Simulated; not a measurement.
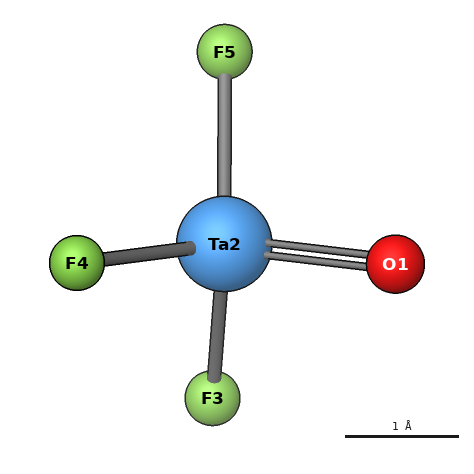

Atoms carry their numbers in the input. Charge 0, singlet. The computed structure is the end point of a PBE-D4/def2-SVP optimisation. No frequency run is at hand to confirm it as a minimum.

Give these bond angles: O1–Ta2–F3, F3–Ta2–F4.

| angle | degrees |
| --- | --- |
| O1–Ta2–F3 | 106.5 |
| F3–Ta2–F4 | 112.3 |

Time and hardware: the calculation behind this (5 atoms in its input) took 16 s of wall time on 4 threads of Intel Xeon Platinum 8259CL. The host was shared, so the time is rough. The program was a development build.
